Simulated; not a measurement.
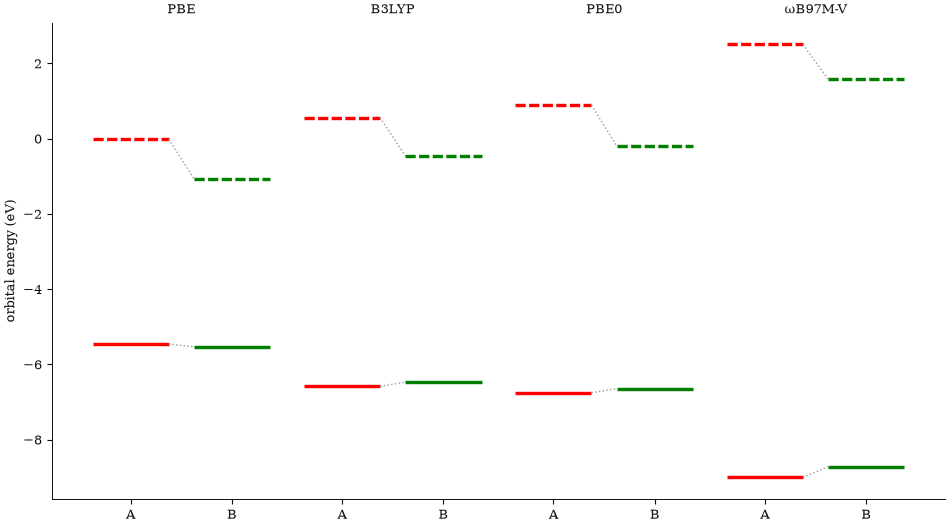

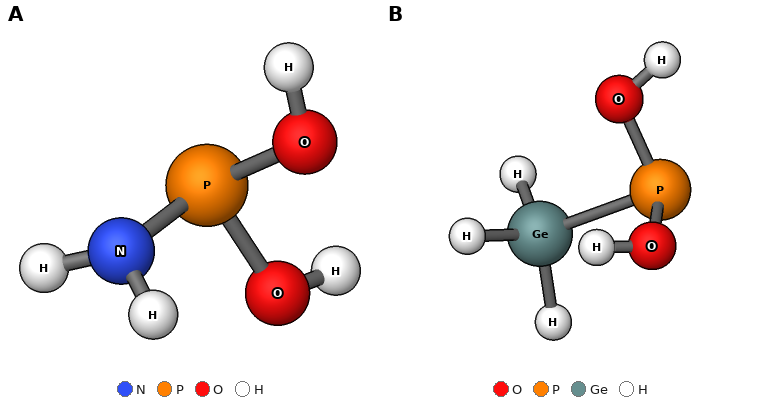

One change: A, PNH₄O₂ (SMILES NP(O)O, trivalent P–OH tautomer), becomes B, GePH₅O₂ (SMILES O[P](O)[GeH3], trivalent P–OH tautomer). NH₂ on P is replaced by GeH₃. HOMO (solid) and LUMO (dashed) computed in def2-TZVPP at PBE0-D4/def2-TZVP geometries, both minima by their frequencies, gas phase. Empty levels above zero depend strongly on the basis.

Q: What does the change do to HOMO and LUMO?

A: PBE: the HOMO falls by 0.07 eV, the LUMO falls by 1.05 eV, and the separation goes from 5.45 to 4.47 eV. B3LYP: the HOMO rises by 0.11 eV, the LUMO falls by 1.02 eV, and the separation goes from 7.14 to 6.01 eV. PBE0: the HOMO rises by 0.11 eV, the LUMO falls by 1.09 eV, and the separation goes from 7.64 to 6.44 eV. ωB97M-V: the HOMO rises by 0.28 eV, the LUMO falls by 0.93 eV, and the separation goes from 11.51 to 10.29 eV.

Q: Do the functionals agree on the effect?

A: Not on every direction; the HOMO shift lies between −0.07 and 0.28 eV and the LUMO shift between −1.09 and −0.93 eV, while the separations themselves differ by up to 6.1 eV between functionals.
